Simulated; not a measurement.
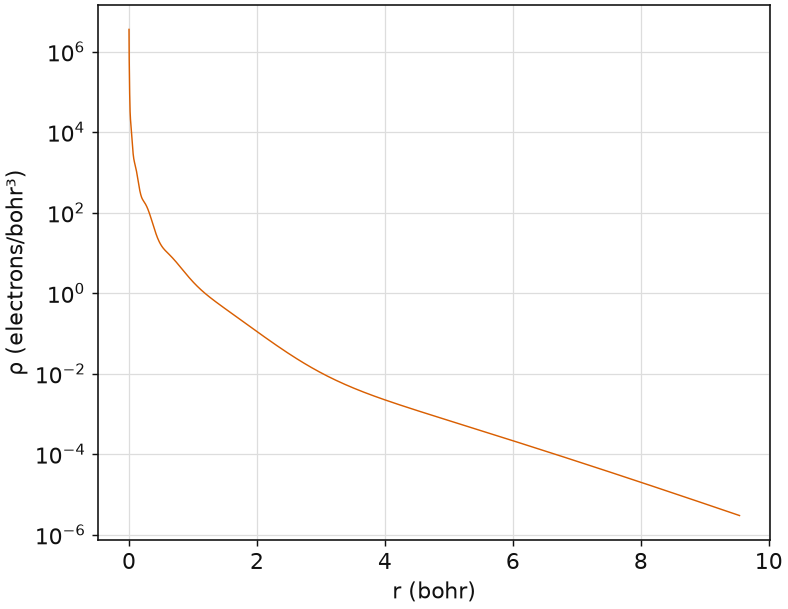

Z = 96.4 with 96 electrons; electrons: [Rn] 5f9 7s1. Computed with the in-house radial solver: scalar-relativistic Kohn-Sham, PBE, spin-unpolarised, spherical densities, finite nucleus.

```
Z 96.4
configuration [Rn] 5f9 7s1
relativity scalar-relativistic
functional pbe,pbe
spin unpolarised
nucleus finite rms 5.8153 fm
c 137.035999084
```

The plot shows the electron density ρ(r) on a logarithmic scale.

### Describe it and give its main numbers.

The density falls from 3.6×10⁶ electrons/bohr³ at the inner end (r = 0.00052 bohr) to 0.001 at r = 4.67 bohr, a common measure of the size of an atom or ion. The steps in the slope mark the shells; the radial density has its minima at 0.016, 0.070 and 0.19 bohr.

The run behind this took 0.18 s of wall time on one thread (processor not recorded).
